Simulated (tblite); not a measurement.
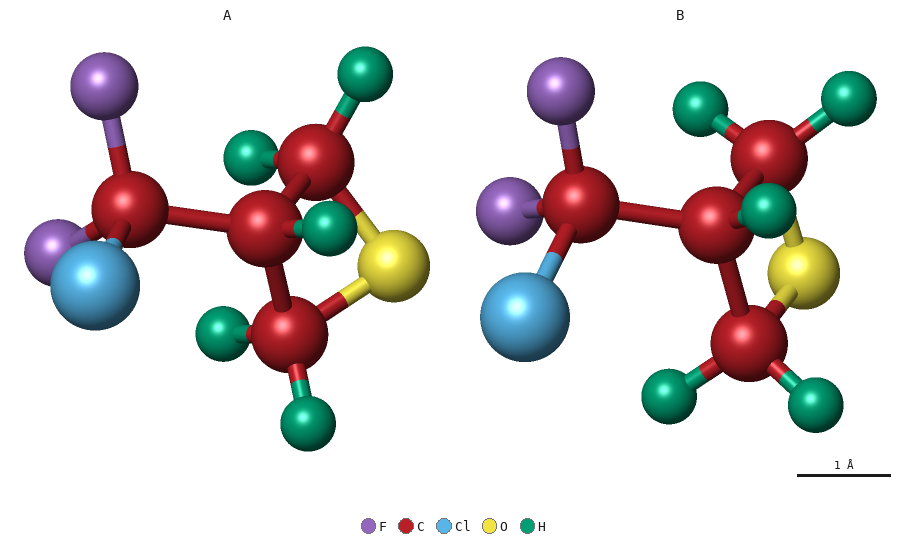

Two geometries of C₄H₅ClF₂O, drawn at one scale. One is the start of a relaxation, the other its converged end. Style: ball-and-stick. Shown from a free direction.

Computed with GFN2-xTB geometry optimisation, gas phase (tblite 0.8.0). 

**Which one is relaxed?**

Structure B is the relaxed one. The atom that moves furthest after the best rigid fit is an H atom (0.94 Å). By element the largest moves are H 0.94 Å, O 0.71 Å, Cl 0.60 Å, F 0.47 Å, C 0.18 Å. Some distances before and after: C–F 1.388 → 1.343 Å, C–F 1.373 → 1.347 Å, C–H 1.118 → 1.094 Å, C–O 1.404 → 1.427 Å. Bond angles that change, for instance: C–C–H 118.0° → 108.3°, C–O–C 84.9° → 92.5°, C–C–C 77.0° → 84.3°. Among other motions, torsion angles change about C–C by about 35°, C–O by about 35°, C–O by about 35°. Over 74 geometry steps the energy falls by 23.2 kcal/mol. The run took 0.73 s on 1 thread of Arm Neoverse N1, with other jobs on the host.
